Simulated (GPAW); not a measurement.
## STM contrast on 1T-VSSe monolayer

Aim: Tersoff-Hamann images of 1T-VSSe monolayer at several biases.

Method: GPAW, PAW setups; layer in a repeated cell with vacuum, relaxation of atoms and in-plane cell, in the first sound run; inputs show where later runs differ, in GPAW 26.7.0.

### Step 1. Set-up

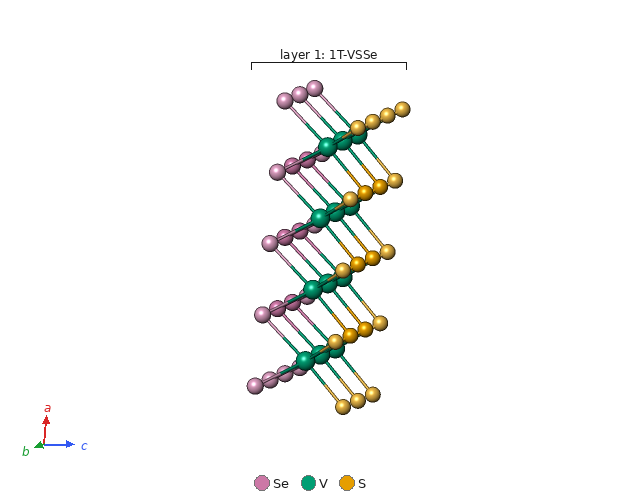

Start, viewed from the side, with the c axis across the page; selenium pink, vanadium teal, sulfur orange. 3×2×1 cells are drawn. Some periodic images of atoms are drawn too.

The cell holds 3 atoms: 1 Se, 1 V and 1 S. Cell: a = 3.250 Å, b = 3.250 Å, c = 17.366 Å, α = 90.0°, β = 90.0°, γ = 120.0°. Vacuum lies along c.

### Step 2. Relaxing the atoms

Forces are removed first; all later runs use this geometry.

Input file run.py:

```python
import json
import numpy as np
from ase import Atoms
from ase.filters import FrechetCellFilter
from ase.optimize import BFGS
from gpaw import GPAW, PW

slab = Atoms(
    ['Se', 'V', 'S'],
    positions=[
        [1.62500, 0.93819, 7.00000],
        [0.00000, 0.00000, 8.79543],
        [-0.00000, 1.87639, 10.36609]],
    cell=[[3.25, 0.0, 0.0], [-1.625, 2.81458, 0.0], [0.0, 0.0, 17.3661]],
    pbc=[True, True, True],
    magmoms=[0.0, 1.0, 0.0])

slab.calc = GPAW(mode=PW(600), xc='PBE', kpts={'size': (12, 12, 1), 'gamma': True},
                 occupations={'name': 'fermi-dirac', 'width': 0.05}, nbands='160%',
                 convergence={'density': 1e-05}, maxiter=200,
                 symmetry={'tolerance': 1e-3}, txt='slab.txt')
result = {}
# The in-plane cell is free; stress needs a cell that repeats along all three vectors
path = []
opt = BFGS(FrechetCellFilter(slab, mask=[1, 1, 0, 0, 0, 1]), maxstep=0.2)
opt.attach(lambda: path.append((slab.get_potential_energy(), slab.positions.tolist(), slab.get_forces().tolist())))
result['relaxed'] = bool(opt.run(fmax=0.02, steps=45))
result['path'] = path
result['cell'] = slab.cell.tolist()
print('in-plane lattice', slab.cell.cellpar().round(4)[[0, 1, 5]])
energy = slab.get_potential_energy()
fermi = slab.calc.get_fermi_level()
v = slab.calc.get_electrostatic_potential().mean((0, 1)) - fermi
n = slab.calc.get_pseudo_density().mean((0, 1))
L = slab.cell[2, 2]
z = np.arange(len(v)) * L / len(v)
low, high = slab.positions[:, 2].min(), slab.positions[:, 2].max()
below, above = np.interp([low - 4.8, high + 4.8], z, v)
slopes = [np.interp(x, z, np.gradient(v, z)) for x in (low - 4.8, high + 4.8)]
eps = np.array([[slab.calc.get_eigenvalues(k, s) for k in range(len(slab.calc.get_ibz_k_points()))]
                for s in range(slab.calc.get_number_of_spins())]) - fermi
top, bottom = eps[eps < 0].max(), eps[eps > 0].min()
dipole = slab.get_dipole_moment()[2]
print(f'energy {energy:.4f} eV, Fermi level {fermi:.4f} eV, dipole {dipole:.5f} e A')
print(f'potential 4.8 A off the faces, from the Fermi level: lower {below:.4f} eV, upper {above:.4f} eV')
print(f'slope of the potential there: lower {slopes[0]:.5f}, upper {slopes[1]:.5f} eV/A')
print(f'nearest levels on the mesh: {top:.4f} and {bottom:.4f} eV')
print('magnetic moment', round(slab.get_magnetic_moment(), 3))
result.update(energy=energy, fermi=fermi, dipole=dipole, below=below, above=above, slopes=slopes, edges=[top, bottom],
              z=z.tolist(), v=v.tolist(), n=n.tolist(), positions=slab.positions.tolist(),
              forces=slab.get_forces(apply_constraint=False).tolist(), moments=slab.get_magnetic_moments().tolist())
json.dump(result, open('result.json', 'w'))
```

On the command line:

```bash
$ OMP_NUM_THREADS=1 OPENBLAS_NUM_THREADS=1 python run.py
```

The log of the run:

```text
Step          Energy          fmax
BFGS:    0      -18.162766        1.823699
BFGS:    1      -18.243317        1.506723
BFGS:    2      -18.400490        0.499488
BFGS:    3      -18.412854        0.281643
BFGS:    4      -18.417931        0.238009
BFGS:    5      -18.427482        0.260972
BFGS:    6      -18.430227        0.273460
BFGS:    7      -18.435052        0.145586
BFGS:    8      -18.435763        0.042439
BFGS:    9      -18.435831        0.003260
in-plane lattice [  3.2842   3.2842 120.    ]
energy -18.4302 eV, Fermi level -1.0301 eV, dipole -0.03591 e A
potential 4.8 A off the faces, from the Fermi level: lower 5.1200 eV, upper 5.3098 eV
slope of the potential there: lower -0.04024, upper -0.04008 eV/A
nearest levels on the mesh: -0.1114 and 0.0351 eV
magnetic moment 0.717
```

It took 15 min on 1 thread of Arm Neoverse V1, shared host; peak memory 0.44 GiB.

Numbers from this step:

- dipole along the normal: -0.03591 e·Å
- levels nearest the Fermi level on the mesh: -0.1114, 0.03512 eV from the Fermi level
- site moments: -0.04686, 0.7060, -0.01732 μB
- sum of the site moments: 0.6418 μB

The electrostatic potential energy of an electron (without an applied field's), less the Fermi level, planar mean by z:

```tsv
z (Å)	electrostatic potential energy of an electron (without an applied field's), less the Fermi level, planar mean (eV)
0	5.21
2	5.13
4	5.05
6	3.29
8	-4.23
10	-14.7
12	5.27
14	5.35
16	5.27
```

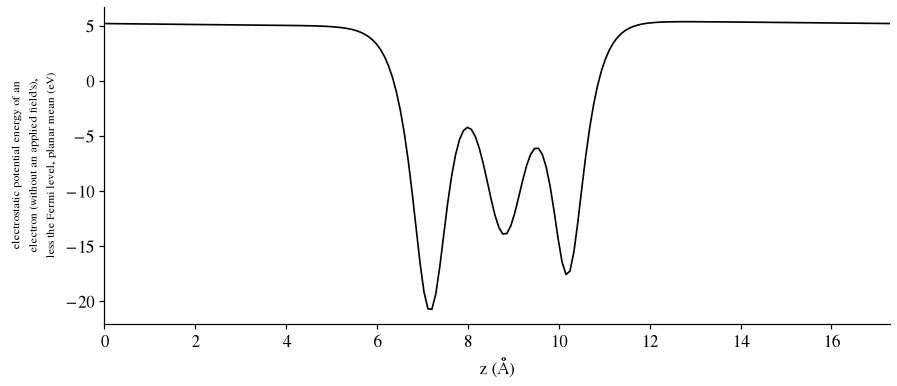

Electrostatic potential energy of an electron (without an applied field's), less the Fermi level, planar mean, plotted against z.

Table of pseudo valence density, planar mean by z:

```tsv
z (Å)	pseudo valence density, planar mean (e/Å³)
2	0
4	2.1e-4
6	0.0859
8	0.379
10	0.444
12	0.00884
14	1.8e-5
```

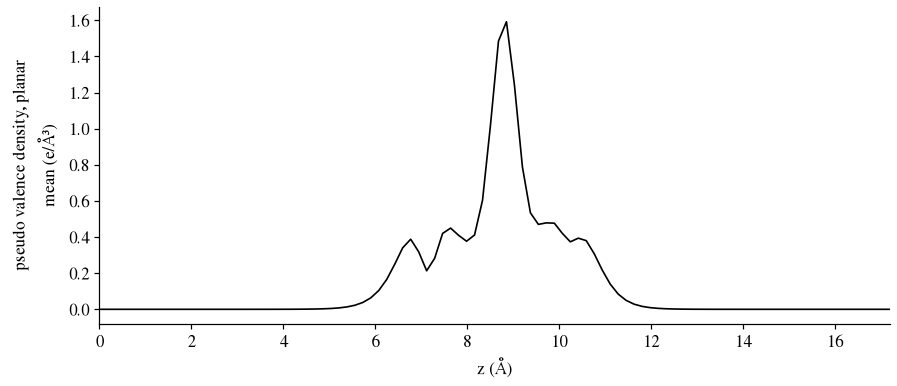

Pseudo valence density, planar mean against z.

Site moment by atom:

```tsv
atom	site moment (μB)
Se1	-0.047
V2	0.706
S3	-0.017
```

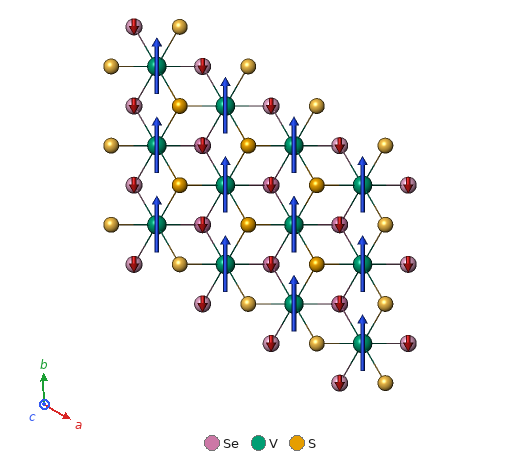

Site moment as arrows, the longest 0.706 μB. Up and down stand for the sign. Arrows give size and sign along the axis of quantisation, drawn up and down the page. Each arrow also spans its atom, so small moments look longer than they are. The two directions have two colours. 3×2×1 cells are drawn. Some periodic images of atoms are drawn too.

The relaxation lowered the energy of the cell by 0.273 eV (energies extrapolated to zero smearing; the optimiser's log prints free energies). The largest force left on a free atom is 0.0033 eV/Å.

### Step 3. The slab's potential

With the geometry fixed, the planar mean of the potential gives the vacuum level on each side.

This step: GPAW, PAW setups; slab in vacuum (GPAW 26.7.0).

The cell differs from the one that the last finished run ended in (c 17.366 → 17.036 Å).

Input file run.py:

```python
import json
import numpy as np
from ase import Atoms
from ase.dft.stm import STM
from gpaw import GPAW, PW

slab = Atoms(
    ['Se', 'V', 'S'],
    positions=[
        [1.64212, 0.94807, 7.00000],
        [0.00000, 0.00000, 8.64217],
        [-0.00000, 1.89616, 10.03632]],
    cell=[[3.28424, -0.0, 0.0], [-1.64212, 2.84423, 0.0], [0.0, 0.0, 17.0363]],
    pbc=[True, True, False],
    magmoms=[0.0, 1.0, 0.0])

slab.calc = GPAW(mode=PW(400), xc='PBE', kpts={'size': (12, 12, 1), 'gamma': True},
                 occupations={'name': 'fermi-dirac', 'width': 0.05}, nbands='160%',
                 convergence={'density': 1e-05}, maxiter=200,
                 poissonsolver={'dipolelayer': 'xy'},
                 symmetry={'tolerance': 1e-3}, txt='slab.txt')
result = {}
energy = slab.get_potential_energy()
fermi = slab.calc.get_fermi_level()
v = slab.calc.get_electrostatic_potential().mean((0, 1)) - fermi
n = slab.calc.get_pseudo_density().mean((0, 1))
L = slab.cell[2, 2]
z = np.arange(len(v)) * L / len(v)
low, high = slab.positions[:, 2].min(), slab.positions[:, 2].max()
below, above = np.interp([low - 4.8, high + 4.8], z, v)
slopes = [np.interp(x, z, np.gradient(v, z)) for x in (low - 4.8, high + 4.8)]
eps = np.array([[slab.calc.get_eigenvalues(k, s) for k in range(len(slab.calc.get_ibz_k_points()))]
                for s in range(slab.calc.get_number_of_spins())]) - fermi
top, bottom = eps[eps < 0].max(), eps[eps > 0].min()
dipole = slab.get_dipole_moment()[2]
print(f'energy {energy:.4f} eV, Fermi level {fermi:.4f} eV, dipole {dipole:.5f} e A')
print(f'potential 4.8 A off the faces, from the Fermi level: lower {below:.4f} eV, upper {above:.4f} eV')
print(f'slope of the potential there: lower {slopes[0]:.5f}, upper {slopes[1]:.5f} eV/A')
print(f'nearest levels on the mesh: {top:.4f} and {bottom:.4f} eV')
print('magnetic moment', round(slab.get_magnetic_moment(), 3))
result.update(energy=energy, fermi=fermi, dipole=dipole, below=below, above=above, slopes=slopes, edges=[top, bottom],
              z=z.tolist(), v=v.tolist(), n=n.tolist(), positions=slab.positions.tolist(),
              forces=slab.get_forces(apply_constraint=False).tolist(), moments=slab.get_magnetic_moments().tolist())

# Images need the states of the whole zone, up to time reversal
slab.calc = slab.calc.fixed_density(symmetry={'point_group': False}, txt='states.txt', nbands='250%',
                                    convergence={'bands': 'CBM+1.8'})
stm = STM(slab)
result['stm'] = []
for bias in [-2.0, -1.0, 1.5]:
    height = high + 3.5
    current = stm.get_averaged_current(bias, height)
    x, y, h = stm.scan(bias, current)
    i, f = divmod(height / L * stm.ldos.shape[2], 1)
    I = abs((1 - f) * stm.ldos[:, :, int(i)] + f * stm.ldos[:, :, int(i) + 1])
    print(f'bias {bias} V: mean current at 3.5 A {current:.4e}, corrugation {np.ptp(h):.4f} A')
    result['stm'].append(dict(bias=bias, current=current, h=(h - high).tolist(), I=I.tolist()))
json.dump(result, open('result.json', 'w'))
```

The log of the run:

```text
energy -18.3921 eV, Fermi level -0.9515 eV, dipole -0.02520 e A
potential 4.8 A off the faces, from the Fermi level: lower 4.9740 eV, upper 5.4636 eV
slope of the potential there: lower -0.00011, upper 0.00007 eV/A
nearest levels on the mesh: -0.1088 and 0.0347 eV
magnetic moment 0.717
bias -2.0 V: mean current at 3.5 A 2.3724e-05, corrugation 0.2401 A
bias -1.0 V: mean current at 3.5 A 1.0431e-05, corrugation 0.2786 A
bias 1.5 V: mean current at 3.5 A 4.9041e-05, corrugation 0.1454 A
```

It took 3.4 min on 1 thread; peak memory 0.53 GiB.

This step gave:

| Item | Value |
| --- | --- |
| dipole along the normal | -0.02520 e·Å |
| levels nearest the Fermi level on the mesh | -0.1088, 0.03474 eV from the Fermi level |
| upper work function | 5.464 eV |
| lower work function | 4.974 eV |
| site moments | -0.04677, 0.7046, -0.01709 μB |
| corrugation -2 | 0.2401 Å |
| corrugation -1 | 0.2786 Å |
| corrugation 1.5 | 0.1454 Å |
| sum of the site moments | 0.6407 μB |

Electrostatic potential energy of an electron (without an applied field's), less the Fermi level, planar mean against z:

```tsv
z (Å)	electrostatic potential energy of an electron (without an applied field's), less the Fermi level, planar mean (eV)
0	5.22
1	4.97
2	4.97
3	4.97
4	4.97
5	4.84
6	2.20
7	-20.7
8	-5.06
9	-9.79
10	-17.5
11	3.18
12	5.37
13	5.46
14	5.46
15	5.46
16	5.46
```

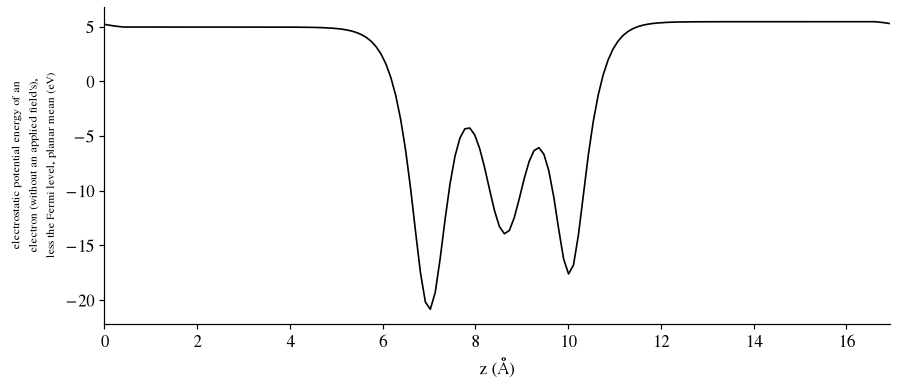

Electrostatic potential energy of an electron (without an applied field's), less the Fermi level, planar mean, plotted against z.

Table of pseudo valence density, planar mean by z:

```tsv
z (Å)	pseudo valence density, planar mean (e/Å³)
3	1.7e-5
4	3.5e-4
5	0.00707
6	0.133
7	0.227
8	0.439
9	0.918
10	0.388
11	0.126
12	0.00543
13	2.2e-4
14	1.0e-5
```

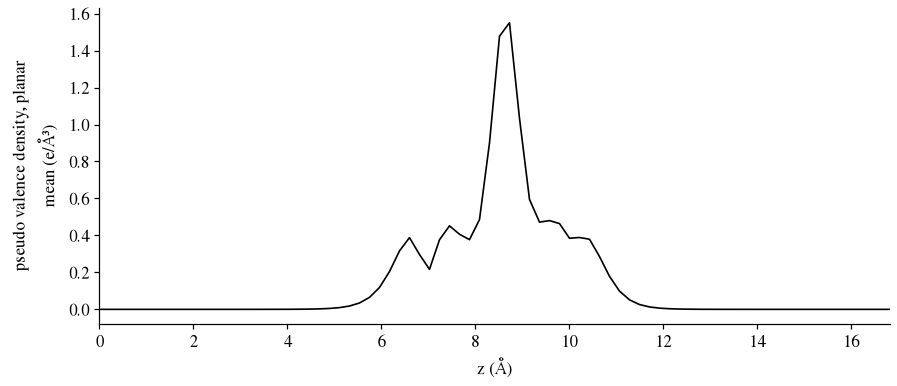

Pseudo valence density, planar mean, plotted against z.

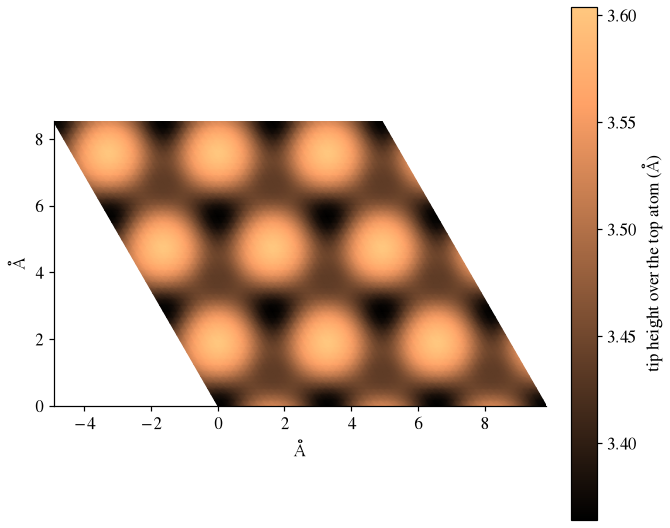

Tip height over the top atom over a1 and a2. Sample bias -2 V, constant current at the mean current 3.5 Å over the top atom. The cell is repeated, with its origin at the lower left corner.

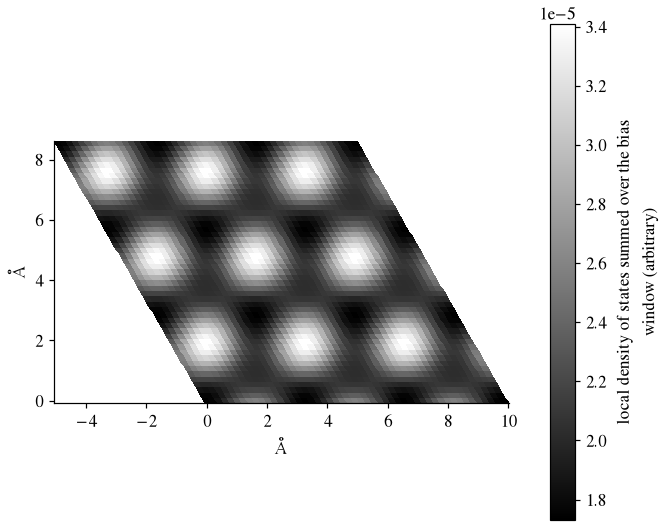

Local density of states summed over the bias window over a1 and a2. Sample bias -2 V, constant height 3.5 Å over the top atom. The cell is repeated, with its origin at the lower left corner.

(Part 1 of 2 ends here.)

[Logs are printed without paths, hosts, clocks, repeated set-up lines and the standing remarks that a program may print on its own settings, such as how far it seeks lower states.]

[Hosts, paths, dates, database ids (printed as entryN), source tags and the programs' standing remarks are cut or masked in the printed files.]
